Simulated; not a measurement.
## Molecular dynamics, with input and output: GeH2BrF3 (part 1 of 3)

System: GeH2BrF3.
Method: RHF/def2-SVP.

It belongs to a series of runs on one base structure; here: dynamics from the highest image of the converged band.

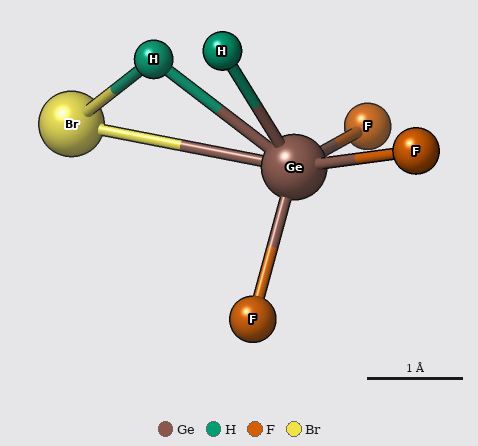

Figure 1. The starting structure (ball-and-stick view, seen at a tilt). Sticks mark near contacts. Bond lengths as drawn: Br–Ge 2.63 Å, Br–H 1.79 Å, F–Ge 1.68 to 1.70 Å and Ge–H 1.70 to 1.89 Å.

## Input
```yaml
crystal:
  periodic: [false, false, false]
  atoms:
    - { symbol: Ge, position_ang: [-0.25387, -9.8e-05, 0.010055] }
    - { symbol: H, position_ang: [0.045174, 3.3e-05, 1.688319] }
    - { symbol: F, position_ang: [1.443592, 1.7e-05, -0.140244] }
    - { symbol: F, position_ang: [-0.625553, 1.45949, -0.74047] }
    - { symbol: F, position_ang: [-0.625331, -1.459613, -0.740725] }
    - { symbol: Br, position_ang: [-2.600957, 0.000172, 1.206042] }
    - { symbol: H, position_ang: [-0.904457, -2.0e-06, 1.782424] }
basis:
  gaussian: { orbitals: def2-SVP }
hamiltonian:
  xc: hf
md:
  timestep: 0.5
  n_steps: 200
  ensemble: nve
  temperature: 300.0
  initial_velocities: maxwell_boltzmann
  seed: 3748
```

Hardware: 2 threads of Intel Xeon (Granite Rapids), 32 GiB of memory available, shared host.

Launch command:
```bash
dft run input.yaml --threads 2 --pin off --max-ram 3072MiB --backend cpu --events-out ev --progress --plain --runs-dir out
```

## What the program printed
```
Engine: dft, x86_64-unknown-linux-gnu
Functional definition: HF
  exchange = exact_x
  correlation = 0
1193 factors; integrals over basis functions are off by at most 2.8e-4 eV
mean field evaluation 1: about -134595.8888 eV, gradient 4.4e1 eV
mean field evaluation 2: about -134595.9330 eV, gradient 4.4e1 eV
mean field evaluation 4: about -134599.6935 eV, gradient 2.4e0 eV
mean field evaluation 8: about -134599.7188 eV, gradient 4.0e-4 eV
mean field -134599.71883028 eV, -4946.4484320465 hartree, gradient 1.9e-5 eV, S^2 0.000000; 0 other end points of the search recorded, 0 dependent functions left out
the calculation of the forces begins
reference -134599.71883028 eV, -4946.4484320465 hartree; 48, 48 occupied and 68, 68 virtual orbitals, 1193 factors
md step     0: t =     0.00 fs  T =   300.0 K  F+E_penalty+E_count = -134599.71883028 eV  E_kin = 0.193890 eV  conserved = -134599.52494028 eV  (36 SCF iters)
these checks for a lower state are left out or cut short: starts, cluster_reference, orbital_swaps, neighbouring_geometries, increment
1193 factors; integrals over basis functions are off by at most 2.8e-4 eV
mean field evaluation 16: about -134599.7177 eV, gradient 3.9e-3 eV
mean field -134599.71773927 eV, -4946.4483919528 hartree, gradient 3.9e-5 eV, S^2 0.000000; 0 other end points of the search recorded, 0 dependent functions left out
the calculation of the forces begins
reference -134599.71773927 eV, -4946.4483919528 hartree; 48, 48 occupied and 68, 68 virtual orbitals, 1193 factors
md step     1: t =     0.50 fs  T =   298.3 K  F+E_penalty+E_count = -134599.71773927 eV  E_kin = 0.192807 eV  conserved = -134599.52493257 eV  (37 SCF iters)
[... from here on the SCF iterations and repeated set-up lines of each step are left out, up to the last step ...]
md step     2: t =     1.00 fs  T =   293.4 K  F+E_penalty+E_count = -134599.71452954 eV  E_kin = 0.189615 eV  conserved = -134599.52491434 eV  (38 SCF iters)
md step     3: t =     1.50 fs  T =   285.6 K  F+E_penalty+E_count = -134599.70948382 eV  E_kin = 0.184596 eV  conserved = -134599.52488742 eV  (38 SCF iters)
md step     4: t =     2.00 fs  T =   275.7 K  F+E_penalty+E_count = -134599.70302497 eV  E_kin = 0.178171 eV  conserved = -134599.52485419 eV  (38 SCF iters)
md step     5: t =     2.50 fs  T =   264.4 K  F+E_penalty+E_count = -134599.69568069 eV  E_kin = 0.170864 eV  conserved = -134599.52481662 eV  (37 SCF iters)
md step     6: t =     3.00 fs  T =   252.6 K  F+E_penalty+E_count = -134599.68804837 eV  E_kin = 0.163271 eV  conserved = -134599.52477693 eV  (38 SCF iters)
md step     7: t =     3.50 fs  T =   241.4 K  F+E_penalty+E_count = -134599.68076146 eV  E_kin = 0.156025 eV  conserved = -134599.52473674 eV  (37 SCF iters)
md step     8: t =     4.00 fs  T =   231.7 K  F+E_penalty+E_count = -134599.67446337 eV  E_kin = 0.149766 eV  conserved = -134599.52469704 eV  (37 SCF iters)
md step     9: t =     4.50 fs  T =   224.6 K  F+E_penalty+E_count = -134599.66979099 eV  E_kin = 0.145133 eV  conserved = -134599.52465784 eV  (38 SCF iters)
md step    10: t =     5.00 fs  T =   220.9 K  F+E_penalty+E_count = -134599.66737213 eV  E_kin = 0.142754 eV  conserved = -134599.52461856 eV  (37 SCF iters)
md step    11: t =     5.50 fs  T =   221.7 K  F+E_penalty+E_count = -134599.66783749 eV  E_kin = 0.143261 eV  conserved = -134599.52457685 eV  (36 SCF iters)
md step    12: t =     6.00 fs  T =   228.0 K  F+E_penalty+E_count = -134599.67185402 eV  E_kin = 0.147324 eV  conserved = -134599.52452969 eV  (37 SCF iters)
md step    13: t =     6.50 fs  T =   240.9 K  F+E_penalty+E_count = -134599.68017747 eV  E_kin = 0.155705 eV  conserved = -134599.52447228 eV  (37 SCF iters)
md step    14: t =     7.00 fs  T =   262.0 K  F+E_penalty+E_count = -134599.69372797 eV  E_kin = 0.169329 eV  conserved = -134599.52439926 eV  (37 SCF iters)
md step    15: t =     7.50 fs  T =   293.0 K  F+E_penalty+E_count = -134599.71367914 eV  E_kin = 0.189373 eV  conserved = -134599.52430616 eV  (37 SCF iters)
md step    16: t =     8.00 fs  T =   336.3 K  F+E_penalty+E_count = -134599.74153918 eV  E_kin = 0.217347 eV  conserved = -134599.52419201 eV  (37 SCF iters)
md step    17: t =     8.50 fs  T =   394.7 K  F+E_penalty+E_count = -134599.77917902 eV  E_kin = 0.255111 eV  conserved = -134599.52406770 eV  (37 SCF iters)
md step    18: t =     9.00 fs  T =   471.5 K  F+E_penalty+E_count = -134599.82870762 eV  E_kin = 0.304744 eV  conserved = -134599.52396408 eV  (37 SCF iters)
md step    19: t =     9.50 fs  T =   569.6 K  F+E_penalty+E_count = -134599.89205358 eV  E_kin = 0.368108 eV  conserved = -134599.52394582 eV  (37 SCF iters)
md step    20: t =    10.00 fs  T =   690.0 K  F+E_penalty+E_count = -134599.97007030 eV  E_kin = 0.445951 eV  conserved = -134599.52411975 eV  (35 SCF iters)
md step    21: t =    10.50 fs  T =   830.0 K  F+E_penalty+E_count = -134600.06105955 eV  E_kin = 0.536443 eV  conserved = -134599.52461617 eV  (35 SCF iters)
md step    22: t =    11.00 fs  T =   980.1 K  F+E_penalty+E_count = -134600.15896549 eV  E_kin = 0.633431 eV  conserved = -134599.52553445 eV  (35 SCF iters)
md step    23: t =    11.50 fs  T =  1122.2 K  F+E_penalty+E_count = -134600.25212188 eV  E_kin = 0.725309 eV  conserved = -134599.52681261 eV  (34 SCF iters)
md step    24: t =    12.00 fs  T =  1232.0 K  F+E_penalty+E_count = -134600.32431464 eV  E_kin = 0.796217 eV  conserved = -134599.52809768 eV  (34 SCF iters)
md step    25: t =    12.50 fs  T =  1286.3 K  F+E_penalty+E_count = -134600.36002973 eV  E_kin = 0.831312 eV  conserved = -134599.52871781 eV  (34 SCF iters)
md step    26: t =    13.00 fs  T =  1278.2 K  F+E_penalty+E_count = -134600.35404932 eV  E_kin = 0.826092 eV  conserved = -134599.52795725 eV  (33 SCF iters)
md step    27: t =    13.50 fs  T =  1230.7 K  F+E_penalty+E_count = -134600.32113514 eV  E_kin = 0.795432 eV  conserved = -134599.52570335 eV  (34 SCF iters)
md step    28: t =    14.00 fs  T =  1196.9 K  F+E_penalty+E_count = -134600.29659919 eV  E_kin = 0.773584 eV  conserved = -134599.52301494 eV  (33 SCF iters)
md step    29: t =    14.50 fs  T =  1235.9 K  F+E_penalty+E_count = -134600.32045141 eV  E_kin = 0.798748 eV  conserved = -134599.52170357 eV  (35 SCF iters)
md step    30: t =    15.00 fs  T =  1375.8 K  F+E_penalty+E_count = -134600.41197551 eV  E_kin = 0.889202 eV  conserved = -134599.52277359 eV  (34 SCF iters)
md step    31: t =    15.50 fs  T =  1594.5 K  F+E_penalty+E_count = -134600.55596319 eV  E_kin = 1.030514 eV  conserved = -134599.52544954 eV  (34 SCF iters)
md step    32: t =    16.00 fs  T =  1834.1 K  F+E_penalty+E_count = -134600.71341317 eV  E_kin = 1.185349 eV  conserved = -134599.52806452 eV  (36 SCF iters)
md step    33: t =    16.50 fs  T =  2035.4 K  F+E_penalty+E_count = -134600.84502076 eV  E_kin = 1.315494 eV  conserved = -134599.52952638 eV  (36 SCF iters)
md step    34: t =    17.00 fs  T =  2162.7 K  F+E_penalty+E_count = -134600.92751141 eV  E_kin = 1.397778 eV  conserved = -134599.52973345 eV  (35 SCF iters)
md step    35: t =    17.50 fs  T =  2207.9 K  F+E_penalty+E_count = -134600.95610848 eV  E_kin = 1.426993 eV  conserved = -134599.52911542 eV  (35 SCF iters)
md step    36: t =    18.00 fs  T =  2182.8 K  F+E_penalty+E_count = -134600.93886736 eV  E_kin = 1.410731 eV  conserved = -134599.52813593 eV  (36 SCF iters)
md step    37: t =    18.50 fs  T =  2108.6 K  F+E_penalty+E_count = -134600.88992213 eV  E_kin = 1.362818 eV  conserved = -134599.52710454 eV  (36 SCF iters)
md step    38: t =    19.00 fs  T =  2009.2 K  F+E_penalty+E_count = -134600.82474452 eV  E_kin = 1.298570 eV  conserved = -134599.52617434 eV  (36 SCF iters)
md step    39: t =    19.50 fs  T =  1906.6 K  F+E_penalty+E_count = -134600.75762105 eV  E_kin = 1.232215 eV  conserved = -134599.52540558 eV  (36 SCF iters)
md step    40: t =    20.00 fs  T =  1819.2 K  F+E_penalty+E_count = -134600.70056851 eV  E_kin = 1.175757 eV  conserved = -134599.52481111 eV  (36 SCF iters)
md step    41: t =    20.50 fs  T =  1761.7 K  F+E_penalty+E_count = -134600.66299707 eV  E_kin = 1.138610 eV  conserved = -134599.52438673 eV  (57 SCF iters)
md step    42: t =    21.00 fs  T =  1744.6 K  F+E_penalty+E_count = -134600.65167233 eV  E_kin = 1.127546 eV  conserved = -134599.52412630 eV  (36 SCF iters)
md step    43: t =    21.50 fs  T =  1774.3 K  F+E_penalty+E_count = -134600.67073686 eV  E_kin = 1.146705 eV  conserved = -134599.52403184 eV  (37 SCF iters)
md step    44: t =    22.00 fs  T =  1852.9 K  F+E_penalty+E_count = -134600.72165038 eV  E_kin = 1.197539 eV  conserved = -134599.52411144 eV  (36 SCF iters)
md step    45: t =    22.50 fs  T =  1978.4 K  F+E_penalty+E_count = -134600.80300132 eV  E_kin = 1.278612 eV  conserved = -134599.52438946 eV  (36 SCF iters)
md step    46: t =    23.00 fs  T =  2143.3 K  F+E_penalty+E_count = -134600.91014544 eV  E_kin = 1.385247 eV  conserved = -134599.52489875 eV  (36 SCF iters)
md step    47: t =    23.50 fs  T =  2335.0 K  F+E_penalty+E_count = -134601.03474879 eV  E_kin = 1.509082 eV  conserved = -134599.52566664 eV  (36 SCF iters)
md step    48: t =    24.00 fs  T =  2534.0 K  F+E_penalty+E_count = -134601.16444050 eV  E_kin = 1.637753 eV  conserved = -134599.52668729 eV  (36 SCF iters)
md step    49: t =    24.50 fs  T =  2715.7 K  F+E_penalty+E_count = -134601.28303266 eV  E_kin = 1.755160 eV  conserved = -134599.52787230 eV  (36 SCF iters)
md step    50: t =    25.00 fs  T =  2851.8 K  F+E_penalty+E_count = -134601.37208237 eV  E_kin = 1.843111 eV  conserved = -134599.52897161 eV  (35 SCF iters)
md step    51: t =    25.50 fs  T =  2917.0 K  F+E_penalty+E_count = -134601.41480548 eV  E_kin = 1.885264 eV  conserved = -134599.52954161 eV  (35 SCF iters)
md step    52: t =    26.00 fs  T =  2899.1 K  F+E_penalty+E_count = -134601.40271572 eV  E_kin = 1.873662 eV  conserved = -134599.52905363 eV  (34 SCF iters)
md step    53: t =    26.50 fs  T =  2809.6 K  F+E_penalty+E_count = -134601.34313400 eV  E_kin = 1.815861 eV  conserved = -134599.52727342 eV  (34 SCF iters)
md step    54: t =    27.00 fs  T =  2688.0 K  F+E_penalty+E_count = -134601.26202762 eV  E_kin = 1.737267 eV  conserved = -134599.52476052 eV  (34 SCF iters)
md step    55: t =    27.50 fs  T =  2588.1 K  F+E_penalty+E_count = -134601.19554845 eV  E_kin = 1.672694 eV  conserved = -134599.52285409 eV  (35 SCF iters)
md step    56: t =    28.00 fs  T =  2550.6 K  F+E_penalty+E_count = -134601.17115163 eV  E_kin = 1.648454 eV  conserved = -134599.52269738 eV  (35 SCF iters)
md step    57: t =    28.50 fs  T =  2580.3 K  F+E_penalty+E_count = -134601.19180505 eV  E_kin = 1.667647 eV  conserved = -134599.52415853 eV  (34 SCF iters)
md step    58: t =    29.00 fs  T =  2648.1 K  F+E_penalty+E_count = -134601.23751176 eV  E_kin = 1.711465 eV  conserved = -134599.52604673 eV  (34 SCF iters)
md step    59: t =    29.50 fs  T =  2714.1 K  F+E_penalty+E_count = -134601.28144834 eV  E_kin = 1.754148 eV  conserved = -134599.52730038 eV  (34 SCF iters)
md step    60: t =    30.00 fs  T =  2750.1 K  F+E_penalty+E_count = -134601.30503419 eV  E_kin = 1.777374 eV  conserved = -134599.52766062 eV  (33 SCF iters)
md step    61: t =    30.50 fs  T =  2746.2 K  F+E_penalty+E_count = -134601.30229253 eV  E_kin = 1.774870 eV  conserved = -134599.52742236 eV  (34 SCF iters)
md step    62: t =    31.00 fs  T =  2706.5 K  F+E_penalty+E_count = -134601.27618580 eV  E_kin = 1.749242 eV  conserved = -134599.52694367 eV  (44 SCF iters)
md step    63: t =    31.50 fs  T =  2641.4 K  F+E_penalty+E_count = -134601.23358563 eV  E_kin = 1.707165 eV  conserved = -134599.52642023 eV  (43 SCF iters)
md step    64: t =    32.00 fs  T =  2562.9 K  F+E_penalty+E_count = -134601.18233019 eV  E_kin = 1.656425 eV  conserved = -134599.52590484 eV  (43 SCF iters)
md step    65: t =    32.50 fs  T =  2483.2 K  F+E_penalty+E_count = -134601.13029766 eV  E_kin = 1.604895 eV  conserved = -134599.52540262 eV  (43 SCF iters)
md step    66: t =    33.00 fs  T =  2414.2 K  F+E_penalty+E_count = -134601.08524446 eV  E_kin = 1.560320 eV  conserved = -134599.52492467 eV  (43 SCF iters)
md step    67: t =    33.50 fs  T =  2367.4 K  F+E_penalty+E_count = -134601.05458076 eV  E_kin = 1.530079 eV  conserved = -134599.52450208 eV  (44 SCF iters)
md step    68: t =    34.00 fs  T =  2352.9 K  F+E_penalty+E_count = -134601.04486551 eV  E_kin = 1.520690 eV  conserved = -134599.52417534 eV  (43 SCF iters)
md step    69: t =    34.50 fs  T =  2378.4 K  F+E_penalty+E_count = -134601.06113247 eV  E_kin = 1.537143 eV  conserved = -134599.52398953 eV  (43 SCF iters)
md step    70: t =    35.00 fs  T =  2448.0 K  F+E_penalty+E_count = -134601.10616179 eV  E_kin = 1.582172 eV  conserved = -134599.52398981 eV  (43 SCF iters)
md step    71: t =    35.50 fs  T =  2561.6 K  F+E_penalty+E_count = -134601.17975793 eV  E_kin = 1.655536 eV  conserved = -134599.52422168 eV  (43 SCF iters)
md step    72: t =    36.00 fs  T =  2712.9 K  F+E_penalty+E_count = -134601.27804942 eV  E_kin = 1.753323 eV  conserved = -134599.52472683 eV  (46 SCF iters)
md step    73: t =    36.50 fs  T =  2889.3 K  F+E_penalty+E_count = -134601.39289687 eV  E_kin = 1.867369 eV  conserved = -134599.52552751 eV  (42 SCF iters)
md step    74: t =    37.00 fs  T =  3071.5 K  F+E_penalty+E_count = -134601.51168432 eV  E_kin = 1.985100 eV  conserved = -134599.52658468 eV  (42 SCF iters)
md step    75: t =    37.50 fs  T =  3234.4 K  F+E_penalty+E_count = -134601.61810491 eV  E_kin = 2.090371 eV  conserved = -134599.52773344 eV  (34 SCF iters)
md step    76: t =    38.00 fs  T =  3351.8 K  F+E_penalty+E_count = -134601.69487168 eV  E_kin = 2.166253 eV  conserved = -134599.52861905 eV  (33 SCF iters)
md step    77: t =    38.50 fs  T =  3404.7 K  F+E_penalty+E_count = -134601.72916091 eV  E_kin = 2.200434 eV  conserved = -134599.52872670 eV  (33 SCF iters)
md step    78: t =    39.00 fs  T =  3392.3 K  F+E_penalty+E_count = -134601.72011298 eV  E_kin = 2.192475 eV  conserved = -134599.52763750 eV  (33 SCF iters)
md step    79: t =    39.50 fs  T =  3340.3 K  F+E_penalty+E_count = -134601.68439208 eV  E_kin = 2.158854 eV  conserved = -134599.52553796 eV  (33 SCF iters)
md step    80: t =    40.00 fs  T =  3294.5 K  F+E_penalty+E_count = -134601.65277797 eV  E_kin = 2.129262 eV  conserved = -134599.52351585 eV  (33 SCF iters)
md step    81: t =    40.50 fs  T =  3297.9 K  F+E_penalty+E_count = -134601.65438860 eV  E_kin = 2.131440 eV  conserved = -134599.52294891 eV  (33 SCF iters)
md step    82: t =    41.00 fs  T =  3362.7 K  F+E_penalty+E_count = -134601.69757426 eV  E_kin = 2.173344 eV  conserved = -134599.52422990 eV  (33 SCF iters)
md step    83: t =    41.50 fs  T =  3463.1 K  F+E_penalty+E_count = -134601.76456971 eV  E_kin = 2.238221 eV  conserved = -134599.52634862 eV  (32 SCF iters)
md step    84: t =    42.00 fs  T =  3554.7 K  F+E_penalty+E_count = -134601.82530915 eV  E_kin = 2.297382 eV  conserved = -134599.52792740 eV  (33 SCF iters)
md step    85: t =    42.50 fs  T =  3602.7 K  F+E_penalty+E_count = -134601.85674261 eV  E_kin = 2.328395 eV  conserved = -134599.52834747 eV  (33 SCF iters)
md step    86: t =    43.00 fs  T =  3596.3 K  F+E_penalty+E_count = -134601.85216732 eV  E_kin = 2.324312 eV  conserved = -134599.52785507 eV  (33 SCF iters)
md step    87: t =    43.50 fs  T =  3545.3 K  F+E_penalty+E_count = -134601.81832982 eV  E_kin = 2.291314 eV  conserved = -134599.52701606 eV  (34 SCF iters)
md step    88: t =    44.00 fs  T =  3467.8 K  F+E_penalty+E_count = -134601.76748682 eV  E_kin = 2.241232 eV  conserved = -134599.52625516 eV  (34 SCF iters)
md step    89: t =    44.50 fs  T =  3381.4 K  F+E_penalty+E_count = -134601.71110725 eV  E_kin = 2.185383 eV  conserved = -134599.52572467 eV  (35 SCF iters)
md step    90: t =    45.00 fs  T =  3298.8 K  F+E_penalty+E_count = -134601.65740565 eV  E_kin = 2.132019 eV  conserved = -134599.52538681 eV  (33 SCF iters)
md step    91: t =    45.50 fs  T =  3228.5 K  F+E_penalty+E_count = -134601.61170555 eV  E_kin = 2.086560 eV  conserved = -134599.52514594 eV  (33 SCF iters)
md step    92: t =    46.00 fs  T =  3176.3 K  F+E_penalty+E_count = -134601.57778610 eV  E_kin = 2.052856 eV  conserved = -134599.52493010 eV  (33 SCF iters)
md step    93: t =    46.50 fs  T =  3147.5 K  F+E_penalty+E_count = -134601.55893539 eV  E_kin = 2.034214 eV  conserved = -134599.52472116 eV  (34 SCF iters)
md step    94: t =    47.00 fs  T =  3146.7 K  F+E_penalty+E_count = -134601.55824268 eV  E_kin = 2.033698 eV  conserved = -134599.52454420 eV  (34 SCF iters)
md step    95: t =    47.50 fs  T =  3177.7 K  F+E_penalty+E_count = -134601.57822614 eV  E_kin = 2.053776 eV  conserved = -134599.52445025 eV  (36 SCF iters)
md step    96: t =    48.00 fs  T =  3242.4 K  F+E_penalty+E_count = -134601.62005730 eV  E_kin = 2.095557 eV  conserved = -134599.52450027 eV  (36 SCF iters)
md step    97: t =    48.50 fs  T =  3338.8 K  F+E_penalty+E_count = -134601.68262610 eV  E_kin = 2.157872 eV  conserved = -134599.52475412 eV  (36 SCF iters)
md step    98: t =    49.00 fs  T =  3460.3 K  F+E_penalty+E_count = -134601.76163734 eV  E_kin = 2.236380 eV  conserved = -134599.52525730 eV  (36 SCF iters)
md step    99: t =    49.50 fs  T =  3594.2 K  F+E_penalty+E_count = -134601.84897157 eV  E_kin = 2.322958 eV  conserved = -134599.52601379 eV  (35 SCF iters)
md step   100: t =    50.00 fs  T =  3722.4 K  F+E_penalty+E_count = -134601.93273488 eV  E_kin = 2.405797 eV  conserved = -134599.52693786 eV  (36 SCF iters)
md step   101: t =    50.50 fs  T =  3823.2 K  F+E_penalty+E_count = -134601.99870604 eV  E_kin = 2.470913 eV  conserved = -134599.52779275 eV  (36 SCF iters)
md step   102: t =    51.00 fs  T =  3877.2 K  F+E_penalty+E_count = -134602.03401334 eV  E_kin = 2.505845 eV  conserved = -134599.52816883 eV  (35 SCF iters)
md step   103: t =    51.50 fs  T =  3876.8 K  F+E_penalty+E_count = -134602.03319485 eV  E_kin = 2.505585 eV  conserved = -134599.52761010 eV  (35 SCF iters)
md step   104: t =    52.00 fs  T =  3835.0 K  F+E_penalty+E_count = -134602.00455167 eV  E_kin = 2.478562 eV  conserved = -134599.52598972 eV  (34 SCF iters)
md step   105: t =    52.50 fs  T =  3786.9 K  F+E_penalty+E_count = -134601.97139958 eV  E_kin = 2.447453 eV  conserved = -134599.52394609 eV  (34 SCF iters)
md step   106: t =    53.00 fs  T =  3775.0 K  F+E_penalty+E_count = -134601.96255331 eV  E_kin = 2.439784 eV  conserved = -134599.52276894 eV  (34 SCF iters)
md step   107: t =    53.50 fs  T =  3823.1 K  F+E_penalty+E_count = -134601.99429934 eV  E_kin = 2.470892 eV  conserved = -134599.52340711 eV  (34 SCF iters)
```

The run behind this (7 atoms in its input) took 4.6 min of wall time on 2 threads of Intel Xeon 6975P-C (Granite Rapids). The machine was shared, so the time is rough. The program was a development build.
